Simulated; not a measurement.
H6NSi···AsH2

```yaml
atoms:
  - { symbol: Si, position_ang: [-0.7699, -0.6606, 0.9158] }
  - { symbol: N, position_ang: [0.9920, -0.1780, 0.5625] }
  - { symbol: H, position_ang: [-1.6011, 0.5115, 1.2314] }
  - { symbol: H, position_ang: [-1.2629, -1.6583, -0.0464] }
  - { symbol: H, position_ang: [-0.5082, -1.3793, 2.2054] }
  - { symbol: H, position_ang: [0.7532, 0.3423, -0.3807] }
  - { symbol: As, position_ang: [-0.8094, 0.9244, -1.7826] }
  - { symbol: H, position_ang: [1.3994, 0.4462, 1.2573] }
  - { symbol: H, position_ang: [1.6190, -0.9688, 0.4210] }
  - { symbol: H, position_ang: [-0.0552, 2.2469, -1.6375] }
  - { symbol: H, position_ang: [0.2430, 0.3736, -2.7463] }
```

A transition-state structure; geometry: PBE0-D4/def2-TZVP.

All numbers below come from RKS PBE0-D4/def2-TZVPP.

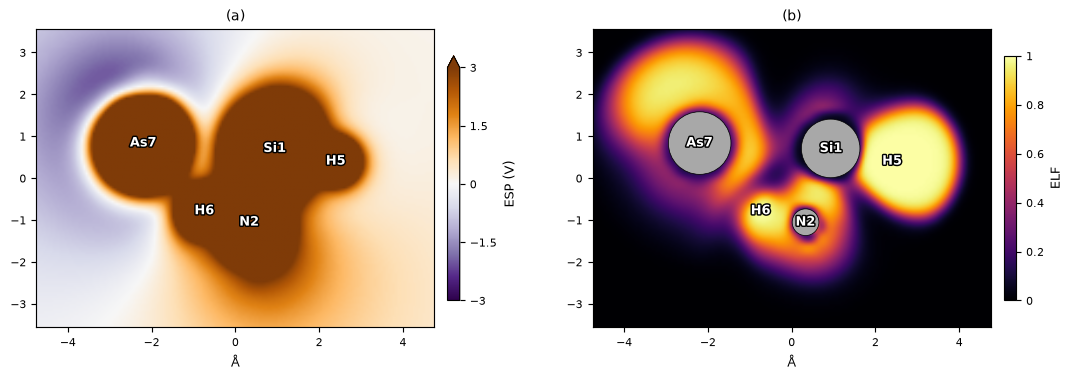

Figure 1. (a) molecular electrostatic potential; (b) electron localisation function on the plane of atoms Si1, N2 and H6. Grey discs cover the atomic cores in the ELF map.

### Describe what can be read from this map.

- Atoms in the plane: Si, N, H and As.
- As7···H6 (2.18 Å): the ELF climbs to about 0.90 towards the hydrogen, whose own shell it is.
- Si–N (1.86 Å): the ELF peaks at about 0.95 between the atoms (a polar covalent bond).
- Si–H (1.50 Å): the ELF climbs to about 1 towards the hydrogen.
- Outside the dense part of the complex the potential is most negative (−2.0 V) near As7.

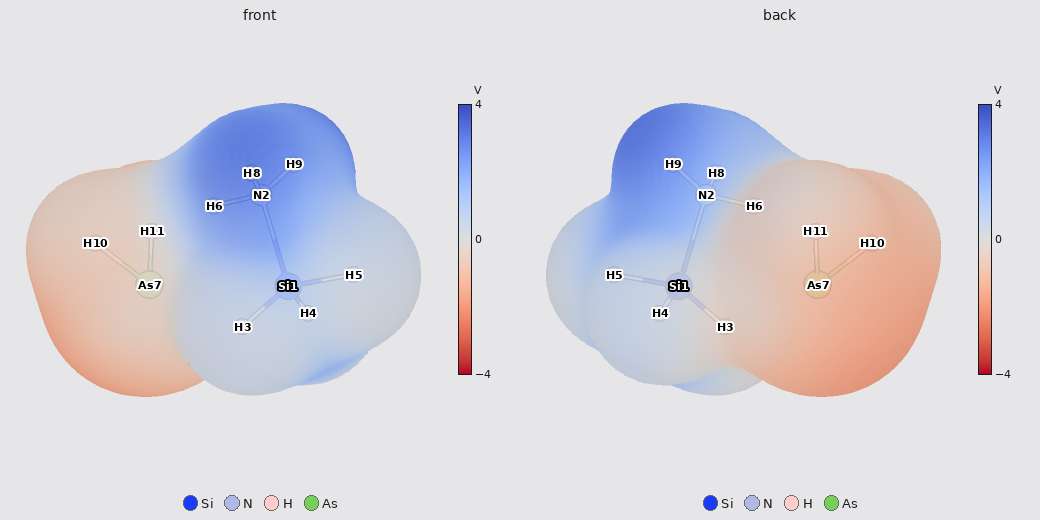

Figure 2. The electrostatic potential painted on the density surface at 0.002 e/bohr³, seen from the front and from behind; the colour scale runs from red (negative) to blue (positive).

### Which sites attract a positive test charge, and which a negative one?

A positive charge is drawn to the negative regions and a negative charge to the positive ones. The most negative region (about −1.8 V, or −42 kcal/mol for a unit charge) lies over As7, the most positive (about +3.1 V, or +71 kcal/mol for a unit charge) over H8 and H9.

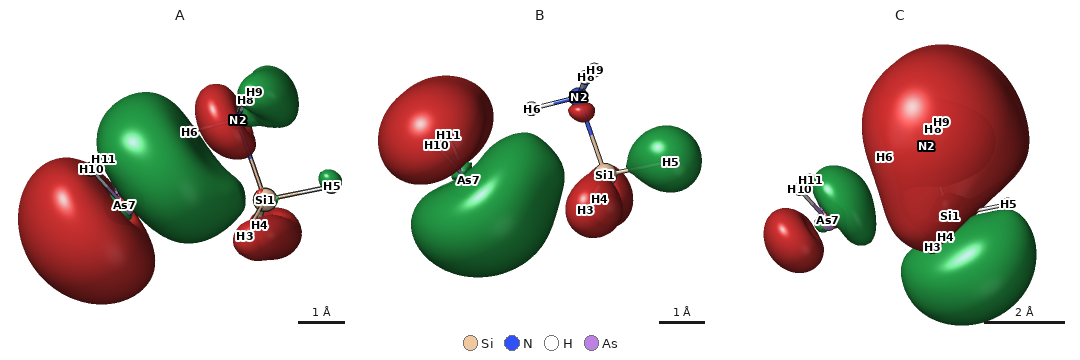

Figure 3. Three frontier orbitals at ±0.06 Å⁻³ᐟ² (green and red are the two phases), in no order.

### Order the three orbitals by energy and name them.

B is the HOMO−1 (−6.83 eV). It lies mainly on As7 (about 65 %), H10 (about 10 %) and H11 (about 10 %). A is the HOMO (−4.75 eV). By Hirshfeld shares it lies mainly on As7 (about 70 %), N2 (about 5 %) and H6 (about 5 %); largely a lone pair of As7. C is the LUMO (−0.63 eV). It lies mainly on Si1 (about 30 %), H8 (about 15 %), H9 (about 15 %), N2 (about 15 %) and As7 (about 5 %).

### What is the HOMO–LUMO gap?

4.12 eV between the orbital energies.

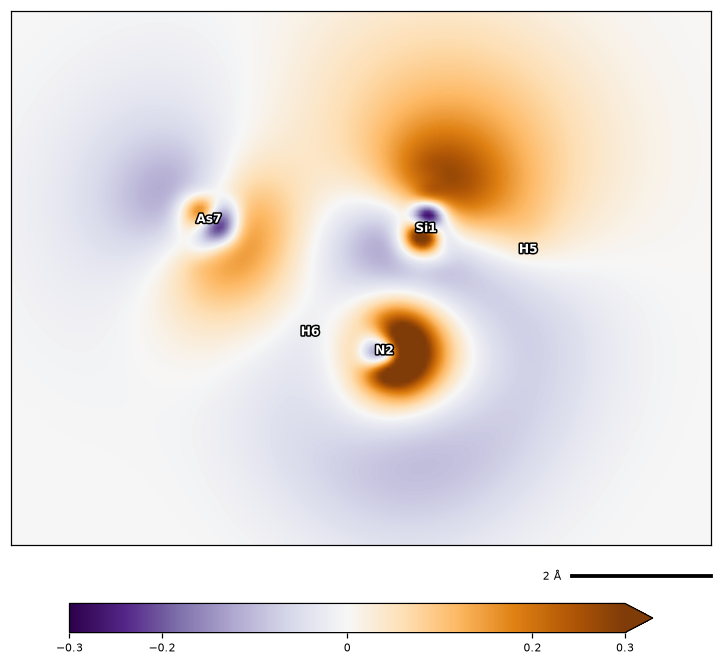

Figure 4. The LUMO on the plane of atoms N2, Si1 and H5 (values in Å⁻³ᐟ²; the overall sign is arbitrary).

### Where does this orbital lie, and at what energy?

Its weight (Hirshfeld) is mainly on Si1 (about 30 %), H8 (about 15 %), H9 (about 15 %), N2 (about 15 %) and As7 (about 5 %). Its energy is −0.63 eV.

A run of the PBE0-D4/def2-TZVPP calculation behind this (11 atoms in its input) took 2.4 s of wall time on 4 threads of Arm Neoverse V2. Launch command: `dft run in.yaml --threads 4 --pin off --events-out ev --progress --plain --max-ram 9574MiB`. The host was shared with other jobs. The program was a development build.
